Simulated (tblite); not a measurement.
CH7NSi3: geometry relaxation (part 1 of 2)

CH7NSi3, SMILES N#C[SiH2][SiH2][SiH3], computed with GFN2-xTB geometry optimisation, gas phase (tblite 0.8.0).

It belongs to a series of runs on one base structure; here: H on Si replaced by CN.

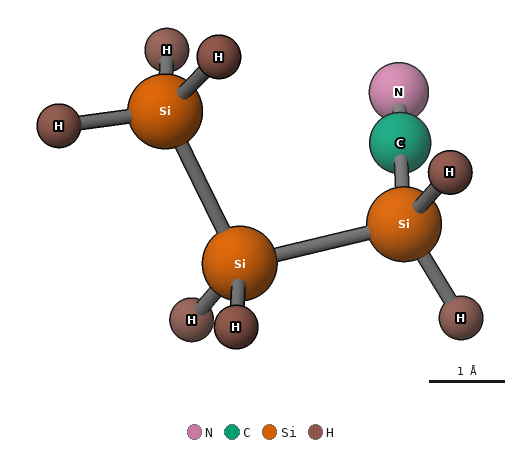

Fig. 1: The starting structure (ball-and-stick view, seen at a tilt). Bond lengths as drawn: C–N 1.16 Å, C–Si 1.87 Å, H–Si 1.48 to 1.49 Å and Si–Si 2.29 to 2.31 Å.

Key numbers:

- outcome: converged
- total energy: −373.8913 eV
- hardware: 1 CPU thread, shared host
- peak memory: 0.18 GiB

Input:
```
{"job": {"kind": "relax", "xc": "GFN2-xTB", "basis": "xTB"}, "charge": 0, "multiplicity": 1}
N      2.925600     1.527900     0.146600
C      2.298600     0.551300     0.195800
Si     1.304300    -1.027200     0.293600
Si    -0.573800    -0.702400    -1.014500
Si    -1.633400     1.088700    -0.048500
H      0.881000    -1.340900     1.685700
H      2.064700    -2.193300    -0.220900
H     -1.439400    -1.915800    -0.966900
H     -0.207100    -0.451100    -2.428200
H     -1.923600     0.801300     1.378100
H     -0.775800     2.295900    -0.134300
H     -2.919900     1.365000    -0.750600
```

The first line tells a small driver script what to run in tblite; the rest is the geometry in Å.

Run as:
```bash
OMP_NUM_THREADS=1 python <driver script> task.json out
```

Log:
```
step      E/eV     max force
  0    -373.67825    1.841
  1    -373.63503    5.415
  2    -373.73296    0.541
  3    -373.75182    0.472
  4    -373.79070    0.853
  5    -373.80786    0.647
  6    -373.82845    0.298
  7    -373.83721    0.276
  8    -373.84998    0.452
  9    -373.85795    0.347
 10    -373.86256    0.155
 11    -373.86503    0.125
 12    -373.86726    0.173
 13    -373.86965    0.206
 14    -373.87203    0.152
 15    -373.87362    0.082
 16    -373.87439    0.075
 17    -373.87495    0.084
 18    -373.87544    0.078
 19    -373.87591    0.075
 20    -373.87643    0.103
 21    -373.87706    0.108
 22    -373.87776    0.080
 23    -373.87836    0.060
 24    -373.87878    0.056
 25    -373.87913    0.072
 26    -373.87962    0.108
 27    -373.88047    0.140
 28    -373.88179    0.149
 29    -373.88328    0.105
 30    -373.88425    0.071
 31    -373.88468    0.052
 32    -373.88502    0.073
 33    -373.88560    0.102
 34    -373.88650    0.115
 35    -373.88750    0.095
 36    -373.88810    0.056
 37    -373.88833    0.031
 38    -373.88844    0.034
 39    -373.88860    0.049
 40    -373.88886    0.072
 41    -373.88915    0.070
 42    -373.88933    0.039
 43    -373.88940    0.018
 44    -373.88944    0.020
 45    -373.88951    0.035
 46    -373.88965    0.057
 47    -373.88985    0.066
 48    -373.89003    0.049
 49    -373.89012    0.020
 50    -373.89017    0.020
 51    -373.89024    0.025
 52    -373.89035    0.040
 53    -373.89051    0.043
 54    -373.89064    0.026
 55    -373.89070    0.018
 56    -373.89073    0.016
 57    -373.89077    0.020
 58    -373.89084    0.031
 59    -373.89095    0.034
 60    -373.89104    0.026
 61    -373.89109    0.016
 62    -373.89112    0.016
 63    -373.89115    0.017
 64    -373.89119    0.023
 65    -373.89125    0.022
 66    -373.89128    0.011
 67    -373.89128    0.004
```

Trajectory as extended XYZ (Å, eV, eV/Å), 39 of the 68 frames kept, from step=0 to step=67:
```
12
Properties=species:S:1:pos:R:3:forces:R:3 step=0 energy=-373.67825
N     2.9256    1.5279    0.1466   -1.0540  -1.5090   0.0140
C     2.2986    0.5513    0.1958    1.0910   1.1820   0.1810
Si    1.3043   -1.0272    0.2936   -0.2520  -0.7040  -0.1330
Si   -0.5738   -0.7024   -1.0145   -0.1180  -0.0790  -0.1200
Si   -1.6334    1.0887   -0.0485   -0.4860   0.4240  -0.1010
H     0.8810   -1.3409    1.6857    0.3690   0.2700  -0.2590
H     2.0647   -2.1933   -0.2209    0.1810   0.4090   0.2530
H    -1.4394   -1.9158   -0.9669    0.2810   0.2430  -0.1440
H    -0.2071   -0.4511   -2.4282   -0.1190  -0.1690   0.2020
H    -1.9236    0.8013    1.3781    0.0330   0.1510  -0.3120
H    -0.7758    2.2959   -0.1343   -0.2770  -0.2580   0.0910
H    -2.9199    1.3650   -0.7506    0.3510   0.0410   0.3280
12
Properties=species:S:1:pos:R:3:forces:R:3 step=2 energy=-373.73296
N     2.9177    1.5188    0.1456   -0.1060  -0.0590  -0.0420
C     2.3060    0.5505    0.2016   -0.0270  -0.4930   0.2200
Si    1.2993   -1.0411    0.2901   -0.1450  -0.1780  -0.1630
Si   -0.5766   -0.7037   -1.0168   -0.1070   0.1160   0.0300
Si   -1.6440    1.0978   -0.0509   -0.1660   0.1240  -0.0630
H     0.8897   -1.3346    1.6799    0.3070   0.2100  -0.1240
H     2.0695   -2.1842   -0.2151    0.2900   0.1930   0.1620
H    -1.4331   -1.9103   -0.9703    0.1740   0.1150  -0.1380
H    -0.2099   -0.4551   -2.4237   -0.0890  -0.1450   0.0990
H    -1.9229    0.8049    1.3709    0.0020   0.1330  -0.2230
H    -0.7822    2.2901   -0.1321   -0.1950  -0.1230   0.0720
H    -2.9123    1.3662   -0.7432    0.0620   0.1070   0.1710
12
Properties=species:S:1:pos:R:3:forces:R:3 step=4 energy=-373.79070
N     2.8998    1.5014    0.1421   -0.4420  -0.7260   0.0680
C     2.3114    0.5131    0.2231    0.3010   0.3220   0.0070
Si    1.2840   -1.0618    0.2738   -0.0110   0.1430  -0.0950
Si   -0.5874   -0.6923   -1.0146   -0.0500   0.2240   0.0820
Si   -1.6611    1.1107   -0.0573    0.1990  -0.2170  -0.0120
H     0.9213   -1.3130    1.6677    0.1490   0.0830   0.1260
H     2.0998   -2.1644   -0.1986    0.3700  -0.0980   0.0120
H    -1.4155   -1.8990   -0.9846   -0.0290  -0.1110  -0.0910
H    -0.2191   -0.4700   -2.4139   -0.0250  -0.0650  -0.0830
H    -1.9230    0.8184    1.3491   -0.0730   0.0440   0.0890
H    -0.8016    2.2786   -0.1248    0.0410   0.2020   0.0180
H    -2.9075    1.3777   -0.7263   -0.4320   0.1990  -0.1200
12
Properties=species:S:1:pos:R:3:forces:R:3 step=5 energy=-373.80786
N     2.8902    1.4897    0.1416   -0.3110  -0.5620   0.0810
C     2.3137    0.4969    0.2318    0.2090   0.2850  -0.0520
Si    1.2784   -1.0669    0.2660    0.0700   0.0860  -0.0390
Si   -0.5923   -0.6844   -1.0125   -0.0220   0.1300   0.0220
Si   -1.6643    1.1119   -0.0600    0.1270  -0.1660  -0.0340
H     0.9357   -1.3035    1.6653    0.1010   0.0440   0.1640
H     2.1175   -2.1586   -0.1921    0.3260  -0.1130  -0.0060
H    -1.4093   -1.8966   -0.9915   -0.0680  -0.1390  -0.0680
H    -0.2229   -0.4766   -2.4116   -0.0070  -0.0310  -0.1220
H    -1.9243    0.8242    1.3425   -0.0920   0.0100   0.1860
H    -0.8082    2.2777   -0.1218    0.0970   0.2660   0.0010
H    -2.9130    1.3854   -0.7220   -0.4320   0.1900  -0.1340
12
Properties=species:S:1:pos:R:3:forces:R:3 step=7 energy=-373.83721
N     2.8697    1.4603    0.1437    0.1640   0.1840   0.0490
C     2.3168    0.4630    0.2457   -0.1210  -0.1200  -0.1030
Si    1.2733   -1.0783    0.2512    0.1490  -0.2080   0.1030
Si   -0.6019   -0.6685   -1.0105    0.0510  -0.1800  -0.1180
Si   -1.6713    1.1130   -0.0675   -0.1890   0.2000   0.0000
H     0.9683   -1.2833    1.6677    0.0370  -0.0180   0.1050
H     2.1653   -2.1508   -0.1792    0.1470  -0.0430   0.0050
H    -1.4006   -1.8978   -1.0077   -0.0720  -0.0880  -0.0220
H    -0.2306   -0.4903   -2.4133    0.0140   0.0260  -0.1320
H    -1.9314    0.8354    1.3395   -0.0830  -0.0150   0.1490
H    -0.8166    2.2883   -0.1161    0.0410   0.1620  -0.0220
H    -2.9399    1.4085   -0.7177   -0.1390   0.1000  -0.0140
12
Properties=species:S:1:pos:R:3:forces:R:3 step=9 energy=-373.85795
N     2.8625    1.4437    0.1506    0.2140   0.2710   0.0380
C     2.3160    0.4428    0.2444   -0.1330  -0.1120  -0.1130
Si    1.2824   -1.1015    0.2501    0.0320  -0.1810   0.0780
Si   -0.6039   -0.6709   -1.0174    0.0310  -0.0960   0.0070
Si   -1.6885    1.1279   -0.0716   -0.1240   0.1770   0.0500
H     0.9929   -1.2722    1.6798    0.0240  -0.0650   0.0070
H     2.2117   -2.1515   -0.1708    0.0490  -0.0270   0.0280
H    -1.4020   -1.9076   -1.0205   -0.0330  -0.0070  -0.0100
H    -0.2342   -0.4971   -2.4268    0.0070   0.0270  -0.0380
H    -1.9439    0.8418    1.3501   -0.0410   0.0350  -0.1150
H    -0.8187    2.3104   -0.1145   -0.1270  -0.0580  -0.0240
H    -2.9730    1.4336   -0.7176    0.1010   0.0360   0.0910
12
Properties=species:S:1:pos:R:3:forces:R:3 step=11 energy=-373.86503
N     2.8667    1.4433    0.1562    0.0180  -0.0560   0.0440
C     2.3138    0.4415    0.2354   -0.0110   0.0810  -0.0950
Si    1.2885   -1.1171    0.2545    0.0130   0.0270  -0.0150
Si   -0.6025   -0.6765   -1.0192   -0.0040   0.0390   0.0670
Si   -1.6989    1.1399   -0.0706    0.0440  -0.0630  -0.0170
H     1.0012   -1.2736    1.6858    0.0280  -0.0780   0.0040
H     2.2299   -2.1552   -0.1673    0.0420  -0.0430   0.0350
H    -1.4057   -1.9123   -1.0249   -0.0160   0.0230  -0.0110
H    -0.2347   -0.4972   -2.4338   -0.0090   0.0110   0.0540
H    -1.9511    0.8453    1.3494   -0.0440   0.0430  -0.1060
H    -0.8251    2.3168   -0.1158   -0.1120  -0.0300  -0.0210
H    -2.9808    1.4445   -0.7139    0.0510   0.0450   0.0610
12
Properties=species:S:1:pos:R:3:forces:R:3 step=12 energy=-373.86726
N     2.8693    1.4431    0.1591   -0.0320  -0.1260   0.0360
C     2.3121    0.4423    0.2299    0.0150   0.1020  -0.0720
Si    1.2905   -1.1217    0.2554    0.0250   0.0790  -0.0400
Si   -0.6022   -0.6774   -1.0177   -0.0070   0.0500   0.0580
Si   -1.7014    1.1425   -0.0706    0.0840  -0.1400  -0.0570
H     1.0047   -1.2763    1.6874    0.0310  -0.0750   0.0000
H     2.2365   -2.1573   -0.1650    0.0300  -0.0340   0.0370
H    -1.4071   -1.9128   -1.0266   -0.0120   0.0320  -0.0070
H    -0.2351   -0.4969   -2.4342   -0.0120   0.0090   0.0820
H    -1.9545    0.8478    1.3454   -0.0510   0.0300  -0.0410
H    -0.8309    2.3171   -0.1168   -0.0670   0.0220  -0.0220
H    -2.9807    1.4490   -0.7104   -0.0040   0.0510   0.0270
12
Properties=species:S:1:pos:R:3:forces:R:3 step=14 energy=-373.87203
N     2.8756    1.4391    0.1670   -0.0320  -0.0810  -0.0010
C     2.3069    0.4440    0.2149    0.0230   0.0270   0.0010
Si    1.2964   -1.1284    0.2547    0.0330   0.0590  -0.0390
Si   -0.6020   -0.6771   -1.0116    0.0180  -0.0230   0.0080
Si   -1.7030    1.1405   -0.0749    0.0480  -0.1190  -0.0820
H     1.0154   -1.2860    1.6900    0.0390  -0.0520  -0.0420
H     2.2533   -2.1626   -0.1570   -0.0200   0.0150   0.0360
H    -1.4104   -1.9113   -1.0310   -0.0050   0.0430   0.0090
H    -0.2371   -0.4961   -2.4296   -0.0070   0.0170   0.0900
H    -1.9653    0.8551    1.3347   -0.0520  -0.0090   0.0790
H    -0.8475    2.3198   -0.1202    0.0200   0.0870  -0.0260
H    -2.9812    1.4623   -0.7011   -0.0640   0.0340  -0.0330
12
Properties=species:S:1:pos:R:3:forces:R:3 step=16 energy=-373.87439
N     2.8787    1.4353    0.1709    0.0220   0.0350  -0.0220
C     2.3042    0.4442    0.2072    0.0100  -0.0440   0.0370
Si    1.3011   -1.1293    0.2525    0.0030  -0.0130  -0.0100
Si   -0.6006   -0.6787   -1.0077    0.0340  -0.0560   0.0090
Si   -1.7020    1.1346   -0.0806   -0.0360   0.0380   0.0060
H     1.0234   -1.2941    1.6887    0.0370  -0.0320  -0.0570
H     2.2612   -2.1646   -0.1509   -0.0260   0.0250   0.0170
H    -1.4126   -1.9084   -1.0327   -0.0160   0.0160   0.0180
H    -0.2383   -0.4945   -2.4226    0.0110   0.0250   0.0320
H    -1.9738    0.8585    1.3325   -0.0260  -0.0120   0.0270
H    -0.8558    2.3253   -0.1236    0.0040   0.0210  -0.0260
H    -2.9845    1.4710   -0.6979   -0.0170  -0.0030  -0.0320
12
Properties=species:S:1:pos:R:3:forces:R:3 step=18 energy=-373.87544
N     2.8801    1.4340    0.1709    0.0130   0.0190  -0.0200
C     2.3052    0.4430    0.2070    0.0300  -0.0080   0.0320
Si    1.3032   -1.1301    0.2507   -0.0040  -0.0110  -0.0040
Si   -0.5979   -0.6825   -1.0053   -0.0100   0.0180   0.0340
Si   -1.7037    1.1344   -0.0824   -0.0330   0.0560   0.0440
H     1.0292   -1.2994    1.6845    0.0200  -0.0280  -0.0120
H     2.2628   -2.1639   -0.1474    0.0080  -0.0100  -0.0100
H    -1.4147   -1.9064   -1.0321   -0.0260  -0.0170   0.0180
H    -0.2379   -0.4922   -2.4177    0.0230   0.0220  -0.0060
H    -1.9789    0.8590    1.3338   -0.0110   0.0020  -0.0320
H    -0.8584    2.3292   -0.1268   -0.0220  -0.0250  -0.0200
H    -2.9875    1.4742   -0.6994    0.0130  -0.0190  -0.0230
12
Properties=species:S:1:pos:R:3:forces:R:3 step=19 energy=-373.87591
N     2.8809    1.4337    0.1704   -0.0010  -0.0070  -0.0160
C     2.3066    0.4421    0.2078    0.0390   0.0170   0.0240
Si    1.3041   -1.1309    0.2496    0.0050   0.0020  -0.0040
Si   -0.5969   -0.6839   -1.0033   -0.0410   0.0550   0.0310
Si   -1.7056    1.1358   -0.0822   -0.0170   0.0290   0.0330
H     1.0327   -1.3027    1.6821    0.0100  -0.0280   0.0170
H     2.2639   -2.1636   -0.1459    0.0240  -0.0270  -0.0240
H    -1.4164   -1.9058   -1.0314   -0.0230  -0.0210   0.0180
H    -0.2371   -0.4905   -2.4154    0.0230   0.0180  -0.0070
H    -1.9818    0.8593    1.3337   -0.0100   0.0070  -0.0340
H    -0.8603    2.3305   -0.1288   -0.0220  -0.0250  -0.0160
H    -2.9887    1.4753   -0.7007    0.0120  -0.0210  -0.0220
12
Properties=species:S:1:pos:R:3:forces:R:3 step=21 energy=-373.87706
N     2.8839    1.4332    0.1682   -0.0110  -0.0320  -0.0060
C     2.3117    0.4404    0.2107    0.0330   0.0280   0.0050
Si    1.3073   -1.1327    0.2468    0.0250   0.0150   0.0040
Si   -0.5975   -0.6840   -0.9967   -0.0780   0.0740  -0.0060
Si   -1.7111    1.1403   -0.0807    0.0100  -0.0390  -0.0230
H     1.0423   -1.3134    1.6775   -0.0060  -0.0210   0.0570
H     2.2686   -2.1650   -0.1436    0.0340  -0.0350  -0.0480
H    -1.4220   -1.9051   -1.0283    0.0050   0.0070   0.0180
H    -0.2339   -0.4850   -2.4092    0.0090   0.0060   0.0210
H    -1.9903    0.8607    1.3315   -0.0160   0.0130   0.0080
H    -0.8669    2.3327   -0.1352   -0.0010   0.0040  -0.0030
H    -2.9910    1.4773   -0.7051   -0.0050  -0.0200  -0.0270
12
Properties=species:S:1:pos:R:3:forces:R:3 step=23 energy=-373.87836
N     2.8884    1.4331    0.1648    0.0080  -0.0050   0.0040
C     2.3193    0.4391    0.2146   -0.0030  -0.0160  -0.0120
Si    1.3129   -1.1338    0.2444    0.0110  -0.0130   0.0220
Si   -0.6031   -0.6797   -0.9891   -0.0150   0.0100  -0.0240
Si   -1.7173    1.1435   -0.0800    0.0000  -0.0370  -0.0450
H     1.0526   -1.3282    1.6757   -0.0050  -0.0050   0.0360
H     2.2752   -2.1692   -0.1451    0.0060   0.0020  -0.0550
H    -1.4284   -1.9034   -1.0227    0.0360   0.0460   0.0150
H    -0.2291   -0.4775   -2.4001   -0.0110  -0.0040   0.0390
H    -2.0013    0.8631    1.3295   -0.0180   0.0220   0.0330
H    -0.8744    2.3352   -0.1433    0.0100   0.0190   0.0110
H    -2.9935    1.4772   -0.7128   -0.0180  -0.0190  -0.0250
12
Properties=species:S:1:pos:R:3:forces:R:3 step=25 energy=-373.87913
N     2.8909    1.4327    0.1630    0.0120  -0.0030   0.0070
C     2.3234    0.4381    0.2163   -0.0160  -0.0300  -0.0150
Si    1.3160   -1.1348    0.2449   -0.0120  -0.0260   0.0230
Si   -0.6067   -0.6764   -0.9865    0.0650  -0.0230   0.0200
Si   -1.7203    1.1434   -0.0814   -0.0180   0.0180   0.0020
H     1.0565   -1.3357    1.6775    0.0040   0.0040   0.0030
H     2.2778   -2.1712   -0.1503   -0.0190   0.0300  -0.0450
H    -1.4294   -1.9002   -1.0185    0.0240   0.0280   0.0090
H    -0.2271   -0.4739   -2.3940   -0.0110  -0.0030   0.0050
H    -2.0074    0.8656    1.3303   -0.0110   0.0310  -0.0080
H    -0.8770    2.3369   -0.1465   -0.0100  -0.0070   0.0150
H    -2.9955    1.4748   -0.7189   -0.0100  -0.0190  -0.0160
12
Properties=species:S:1:pos:R:3:forces:R:3 step=26 energy=-373.87962
N     2.8924    1.4318    0.1623    0.0040  -0.0180   0.0080
C     2.3255    0.4368    0.2167   -0.0150  -0.0220  -0.0140
Si    1.3175   -1.1362    0.2460   -0.0150  -0.0190   0.0180
Si   -0.6069   -0.6750   -0.9846    0.0930  -0.0170   0.0520
Si   -1.7225    1.1434   -0.0826   -0.0200   0.0400   0.0300
H     1.0590   -1.3398    1.6789    0.0090   0.0050  -0.0090
H     2.2791   -2.1714   -0.1551   -0.0270   0.0350  -0.0380
H    -1.4289   -1.8971   -1.0158    0.0080   0.0020   0.0060
H    -0.2264   -0.4720   -2.3900   -0.0050  -0.0010  -0.0220
H    -2.0113    0.8681    1.3308   -0.0070   0.0350  -0.0350
H    -0.8788    2.3379   -0.1476   -0.0220  -0.0200   0.0150
H    -2.9973    1.4728   -0.7230   -0.0030  -0.0200  -0.0110
12
Properties=species:S:1:pos:R:3:forces:R:3 step=28 energy=-373.88179
N     2.9005    1.4248    0.1595   -0.0230  -0.0740   0.0110
C     2.3353    0.4284    0.2175   -0.0090   0.0140  -0.0010
Si    1.3251   -1.1449    0.2516    0.0020   0.0220  -0.0030
Si   -0.6019   -0.6688   -0.9695    0.1030   0.0300   0.1040
Si   -1.7357    1.1468   -0.0868   -0.0050   0.0570   0.0710
H     1.0747   -1.3619    1.6842    0.0250   0.0040  -0.0250
H     2.2853   -2.1703   -0.1792   -0.0420   0.0300  -0.0150
H    -1.4276   -1.8824   -1.0022   -0.0330  -0.0770   0.0010
H    -0.2230   -0.4620   -2.3711    0.0160   0.0020  -0.0850
H    -2.0335    0.8839    1.3294   -0.0050   0.0400  -0.0780
H    -0.8916    2.3422   -0.1537   -0.0450  -0.0270   0.0150
H    -3.0064    1.4635   -0.7438    0.0170  -0.0200   0.0050
12
Properties=species:S:1:pos:R:3:forces:R:3 step=30 energy=-373.88425
N     2.9113    1.4127    0.1564   -0.0070  -0.0490   0.0090
C     2.3468    0.4163    0.2187   -0.0130   0.0180   0.0190
Si    1.3362   -1.1552    0.2576    0.0210   0.0300  -0.0090
Si   -0.5907   -0.6594   -0.9437   -0.0070   0.0300   0.0170
Si   -1.7535    1.1537   -0.0897    0.0220   0.0060   0.0180
H     1.0992   -1.3927    1.6881    0.0350   0.0030  -0.0140
H     2.2919   -2.1673   -0.2096   -0.0360  -0.0010  -0.0030
H    -1.4281   -1.8668   -0.9842   -0.0080  -0.0700   0.0050
H    -0.2175   -0.4481   -2.3485    0.0170  -0.0070  -0.0500
H    -2.0649    0.9073    1.3229   -0.0240   0.0300  -0.0230
H    -0.9127    2.3475   -0.1620   -0.0260   0.0290   0.0150
H    -3.0169    1.4513   -0.7701    0.0260  -0.0190   0.0130
12
Properties=species:S:1:pos:R:3:forces:R:3 step=32 energy=-373.88502
N     2.9140    1.4085    0.1561    0.0270   0.0170   0.0080
C     2.3481    0.4137    0.2204   -0.0140  -0.0020   0.0190
Si    1.3393   -1.1558    0.2580   -0.0140   0.0000  -0.0060
Si   -0.5887   -0.6563   -0.9373   -0.0420  -0.0230  -0.0550
Si   -1.7562    1.1558   -0.0893    0.0230  -0.0070  -0.0170
H     1.1070   -1.3994    1.6874    0.0320   0.0020   0.0020
H     2.2910   -2.1665   -0.2158   -0.0180  -0.0170  -0.0110
H    -1.4285   -1.8671   -0.9800    0.0310  -0.0130   0.0090
H    -0.2154   -0.4456   -2.3459    0.0020  -0.0140   0.0060
H    -2.0733    0.9141    1.3201   -0.0300   0.0200   0.0250
H    -0.9191    2.3504   -0.1631   -0.0090   0.0530   0.0140
H    -3.0172    1.4476   -0.7747    0.0130  -0.0150   0.0040
12
Properties=species:S:1:pos:R:3:forces:R:3 step=34 energy=-373.88650
N     2.9218    1.4002    0.1568    0.0550   0.0820   0.0120
C     2.3500    0.4097    0.2261    0.0060  -0.0110   0.0060
Si    1.3435   -1.1571    0.2590   -0.0750  -0.0440  -0.0180
Si   -0.5886   -0.6522   -0.9306   -0.0260  -0.0790  -0.0800
Si   -1.7588    1.1599   -0.0895    0.0060   0.0080  -0.0140
H     1.1256   -1.4120    1.6878    0.0210  -0.0010   0.0160
H     2.2865   -2.1671   -0.2319   -0.0050  -0.0190  -0.0120
H    -1.4252   -1.8699   -0.9701    0.0590   0.0450   0.0040
H    -0.2108   -0.4422   -2.3414   -0.0200  -0.0230   0.0530
H    -2.0934    0.9306    1.3174   -0.0160   0.0070   0.0350
H    -0.9325    2.3622   -0.1628   -0.0040   0.0400   0.0100
H    -3.0170    1.4371   -0.7847   -0.0010  -0.0050  -0.0110
```

Run time: the GFN2-xTB geometry optimisation behind this (12 atoms in its input) needed 0.44 s (wall time) on one thread of Arm Neoverse V1. The machine was shared with other jobs, which can slow a run.
